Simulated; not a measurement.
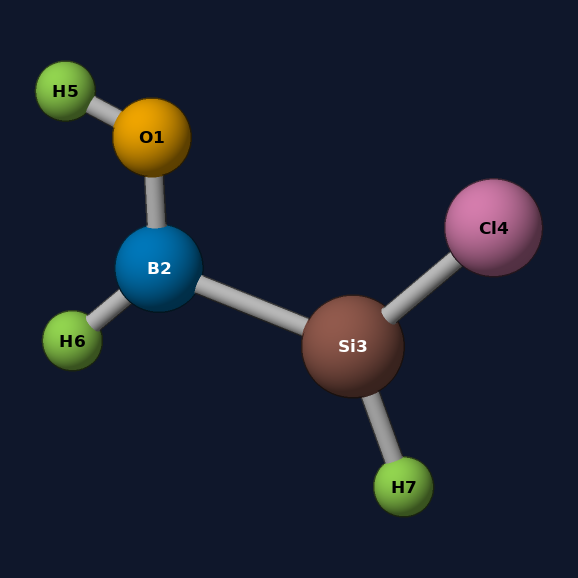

The questions are on Mulliken charges. State: charge +1, singlet. The computed structure is the end point of a PBE0-D4/def2-TZVP optimisation. No frequency run is at hand to confirm it as a minimum. Method: RKS PBE0-D4/def2-TZVP.

> Which atom carries the highest charge (most positive or least negative)?

Si3 (0.54 e).

> And the lowest?

O1 (−0.26 e).

Give the Mulliken charges atom by atom.

```csv
atom,value (e)
O1,−0.26
B2,0.06
Si3,0.54
Cl4,0.05
H5,0.38
H6,0.10
H7,0.12
```

Mulliken values depend strongly on the basis set and can even reverse the polarity of a bond.

Timing: the PBE0-D4/def2-TZVP relaxation behind this (7 atoms in its input) took 27 s of wall time on 2 threads of Arm Neoverse V2. The host was shared with other jobs. The program was a development build.
